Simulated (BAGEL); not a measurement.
# C2N2 (bisisocyanide): HF/STO-3G (density fitting with cc-pvqz-jkfit)

What is the vertical ionisation energy of C2N2 (bisisocyanide) at HF/STO-3G (density fitting with cc-pvqz-jkfit)? 

The results are computed with BAGEL 1.2.2.

3 further runs of the same task are left out: 1 that didn't finish, 2 set aside as unsound or not needed. Runs told in other sessions of the task aren't counted.

## 1. The molecule

C2N2: 4 atoms, total charge 0, spin state singlet. As SMILES, `[C-]#[N+][N+]#[C-]`. Geometry: relaxed at PBE0-D4/def2-TZVP.

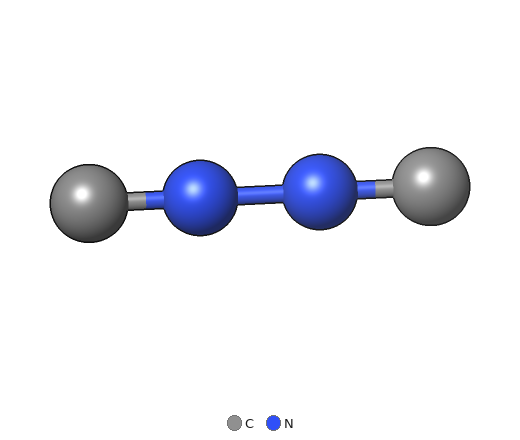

Viewed from a chosen angle; carbon grey, nitrogen blue.

## 2. The energy at HF/STO-3G (density fitting with cc-pvqz-jkfit)

File input.json:

```json
{ "bagel": [

{
  "title": "molecule",
  "basis": "sto-3g",
  "df_basis": "cc-pvqz-jkfit",
  "angstrom": "true",
  "geometry": [
    { "atom": "C", "xyz": [      -0.612040,       1.680100,       0.265350 ] },
    { "atom": "N", "xyz": [      -0.214170,       0.587980,       0.092870 ] },
    { "atom": "N", "xyz": [       0.214200,      -0.587980,      -0.092860 ] },
    { "atom": "C", "xyz": [       0.612010,      -1.680110,      -0.265370 ] }
  ]
},

{ "title": "hf" },

{ "title": "print", "file": "orbitals.molden", "orbitals": "true" }

]}
```

Started as:

```console
$ BAGEL_NUM_THREADS=1 BAGEL input.json > input.out
```

Log:

```text
* using 1 threads per process

  ===============================================================
  ===============================================================

  *** Geometry ***

  { "atom" : "C", "xyz" : [     -1.156588,      3.174929,      0.501439 ] },
  { "atom" : "N", "xyz" : [     -0.404723,      1.111121,      0.175499 ] },
  { "atom" : "N", "xyz" : [      0.404779,     -1.111121,     -0.175480 ] },
  { "atom" : "C", "xyz" : [      1.156531,     -3.174948,     -0.501477 ] },

  Number of auxiliary basis functions:      424

  Since a DF basis is specified, we compute 2- and 3-index integrals:
    o Being stored without compression. Storage requirement is 0.001 GB

  Number of basis functions:       20
  Number of electrons      :       26

    * METHOD: MOLECULE                             0.24

  *** RHF ***

  === Nuclear Repulsion ===
    81.8066228055

      * DIIS with orbital gradients will be used.

  === RHF iteration (sto-3g) ===
      0       -182.06236431          0.01853264           0.01
      1       -182.08298742          0.01415974           0.01
      2       -182.10060292          0.00182214           0.01
      3       -182.10151920          0.00019546           0.01
      4       -182.10153095          0.00005604           0.01
      5       -182.10153154          0.00000188           0.01
      6       -182.10153154          0.00000029           0.01
      7       -182.10153154          0.00000004           0.01
      8       -182.10153154          0.00000002           0.01
      9       -182.10153154          0.00000000           0.01
    * SCF iteration converged.

    * Permanent dipole moment:
           (   -0.000001,    -0.000016,    -0.000005) a.u.

    * METHOD: HF                                   0.22

    * METHOD: PRINT                                0.00

  ===============================================================
```

Wall time 0.75 s (1 thread of Intel Xeon Platinum 8259CL at 2.50GHz (Skylake/Cascade Lake), shared host); peak memory 0.081 GiB.

## 3. The doublet cation at the same level

File input.json:

```json
{ "bagel": [

{
  "title": "molecule",
  "basis": "sto-3g",
  "df_basis": "cc-pvqz-jkfit",
  "angstrom": true,
  "geometry": [
    { "atom": "C", "xyz": [   -0.612040,    1.680100,    0.265350 ] },
    { "atom": "N", "xyz": [   -0.214170,    0.587980,    0.092870 ] },
    { "atom": "N", "xyz": [    0.214200,   -0.587980,   -0.092860 ] },
    { "atom": "C", "xyz": [    0.612010,   -1.680110,   -0.265370 ] }
  ]
},
{
  "title": "uhf",
  "charge": 1,
  "nopen": 1
},
{
  "title": "print",
  "file": "orbitals.molden",
  "orbitals": true
}

]}
```

Started as:

```console
$ BAGEL_NUM_THREADS=1 BAGEL input.json > input.out
```

Log:

```text
* using 1 threads per process

  ===============================================================
  ===============================================================

  *** Geometry ***

  { "atom" : "C", "xyz" : [     -1.156588,      3.174929,      0.501439 ] },
  { "atom" : "N", "xyz" : [     -0.404723,      1.111121,      0.175499 ] },
  { "atom" : "N", "xyz" : [      0.404779,     -1.111121,     -0.175480 ] },
  { "atom" : "C", "xyz" : [      1.156531,     -3.174948,     -0.501477 ] },

  Number of auxiliary basis functions:      424

  Since a DF basis is specified, we compute 2- and 3-index integrals:
    o Being stored without compression. Storage requirement is 0.001 GB

  Number of basis functions:       20
  Number of electrons      :       26

    * METHOD: MOLECULE                             0.25

  *** Open-shell HF ***

  === Nuclear Repulsion ===
    81.8066228055

      * DIIS with orbital gradients will be used.

  === UHF iteration (sto-3g) ===
      0       -181.63626789          0.05162607           0.03
      1       -181.68486413          0.03022682           0.03
      2       -181.69991218          0.02163014           0.03
      3       -181.71045529          0.00146955           0.03
      4       -181.71072704          0.00025452           0.03
      5       -181.71075028          0.00010851           0.03
      6       -181.71075933          0.00006335           0.03
      7       -181.71076408          0.00000624           0.03
      8       -181.71076431          0.00000239           0.03
      9       -181.71076448          0.00000070           0.03
     10       -181.71076451          0.00000061           0.03
     11       -181.71076457          0.00000038           0.03
     12       -181.71076458          0.00000020           0.03
     13       -181.71076458          0.00000020           0.03
     14       -181.71076458          0.00000019           0.03
     15       -181.71076458          0.00000018           0.03
     16       -181.71076458          0.00000017           0.03
     17       -181.71076458          0.00000009           0.03
     18       -181.71076458          0.00000006           0.03
     19       -181.71076458          0.00000006           0.04
     20       -181.71076458          0.00000006           0.03
     21       -181.71076458          0.00000006           0.03
     22       -181.71076458          0.00000006           0.03
     23       -181.71076458          0.00000004           0.03
     24       -181.71076458          0.00000003           0.03
     25       -181.71076458          0.00000003           0.03
     26       -181.71076458          0.00000003           0.03
     27       -181.71076458          0.00000002           0.03
     28       -181.71076458          0.00000002           0.03
     29       -181.71076458          0.00000002           0.03
     30       -181.71076458          0.00000001           0.03
     31       -181.71076458          0.00000002           0.03
     32       -181.71076458          0.00000001           0.03
     33       -181.71076458          0.00000002           0.03
     34       -181.71076458          0.00000001           0.03
     35       -181.71076458          0.00000001           0.03
     36       -181.71076458          0.00000001           0.03
     37       -181.71076458          0.00000001           0.03
    * SCF iteration converged.

    * S^2 (UHF) is 0.7536

    * Permanent dipole moment:
           (    0.000043,    -0.000038,     0.000005) a.u.

    * METHOD: UHF                                  1.18

    * METHOD: PRINT                                0.00

  ===============================================================
```

Run time: 1.7 s. Hardware: 1 thread of Intel Xeon Platinum 8259CL at 2.50GHz (Skylake/Cascade Lake), shared host; peak memory 0.081 GiB.

## 4. Summary of results

Level: HF/STO-3G (density fitting with cc-pvqz-jkfit).

```
                                          quantity          value
                        singlet C2N2: total energy  -182.10153 Eh
                       singlet C2N2: dipole moment         0.00 D
                         singlet C2N2: HOMO energy      -11.13 eV
                         singlet C2N2: LUMO energy        6.44 eV
                       singlet C2N2: HOMO–LUMO gap       17.57 eV
                      doublet cation: total energy  -181.71076 Eh
                              doublet cation: ⟨S²⟩          0.754
vertical ionisation energy (to the doublet cation)      10.633 eV
```

In words: The vertical ionisation energy comes to 10.63 eV (245 kcal/mol). −ε(HOMO) before ionisation, 11.13 eV, is 0.50 eV above this ionisation energy. In a minimal basis such a difference can be off by several eV, whatever the method.
